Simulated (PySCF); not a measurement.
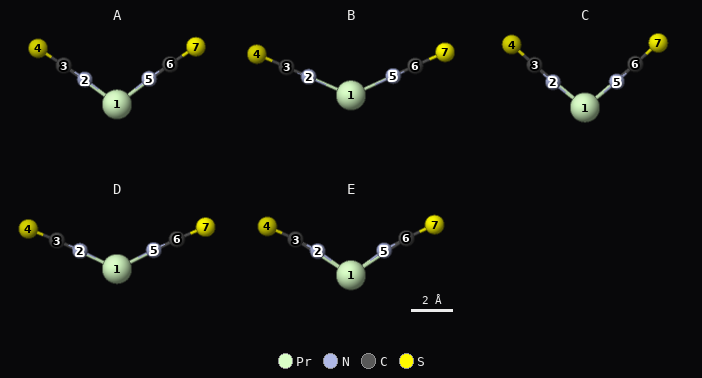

5 geometries from one relaxation of PrC₂N₂S₂ (charge +2), in shuffled order. Style: ball-and-stick. Shown face on.

All numbers below come from PySCF 2.14.0, RKS PBE0, Pr lcecp-2-SVP with ECP47, N def2-SVP, C def2-SVP, S def2-SVP; non-relativistic Hamiltonian with scalar-relativistic core potentials; density fitting. Settings: symmetry kept (C2v).

Order the frames from highest to lowest energy.

Answer. B, D, E, A, C. They are steps 0, 3, 5, 8, 14, at +1.956 eV, +0.369 eV, +0.094 eV, +0.035 eV relative to the last. Over 14 geometry steps the energy falls by 1.956 eV. Largest force component: 6.2 eV/Å at the start, 0.009 eV/Å at the end. The largest moves after the best rigid fit, 1.13 Å, are those of S4 and S7. Largest moves by element: S 1.13 Å, C 0.70 Å, Pr 0.60 Å, N 0.58 Å. Some distances before and after: Pr1–N2 2.283 → 2.017 Å, Pr1–C3 3.473 → 3.263 Å, C3–S4 1.610 → 1.527 Å, N2–C3 1.190 → 1.249 Å. Bond angles that change, for instance: N2–Pr1–N5 131.8° → 102.4°, Pr1–N5–C6 180.0° → 175.7°.

The PySCF run behind this (7 atoms in its input) needed 65 s (wall time) on 2 threads of AMD EPYC 9R45 (Zen 5). The host was shared with other jobs.
